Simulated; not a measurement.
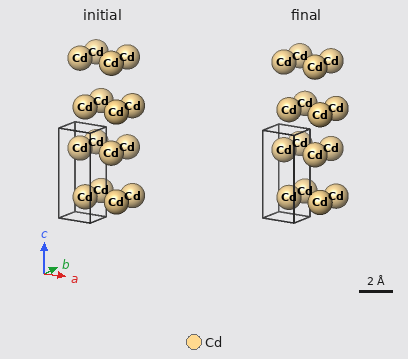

The structure of a crystal of Cd (built on the hcp type) before (left) and after (right) a relaxation, at one scale.

A spheres-only model of the cell of the calculation, repeated 2 × 2 × 2 with one cell outlined, seen slightly off an axis.

Level of theory: DFT PBEsol, scalar-relativistic, plane waves, PAW. Set-up: plane-wave cutoff 420 eV; k-point mesh 16 × 16 × 8; occupations gaussian; smearing width 0.05 eV; no spin polarisation; cell and atoms relaxed; force threshold 0.01 eV/Å; at most 60 steps.

> Describe what moved and what it gained.

The energy falls by 4.7 meV per atom in 2 accepted moves (3 points after the start). All forces vanish by symmetry, so only the cell relaxes. The pressure goes from −1.64 to 0.03 GPa. The SCF was repeated once at an unchanged geometry on a basis and grid sized afresh for the cell, which shifted the energy by 0.2 meV per atom at most. The atoms keep their places relative to the cell (all moves are under 0.005 Å). The volume changes by −3.4 %, with a = b 2.980 → 2.965 Å (−0.5 %), c 5.620 → 5.482 Å (−2.5 %). Near-neighbour distances that change, for instance: Cd–Cd 3.295 → 3.232 Å, Cd–Cd 2.980 → 2.965 Å. The space group stays P6_3/mmc (No. 194).

Timing: the PBEsol cell relaxation behind this (2 atoms in its input) took 3.9 s on 4 threads (processor not recorded). The program was a development build.
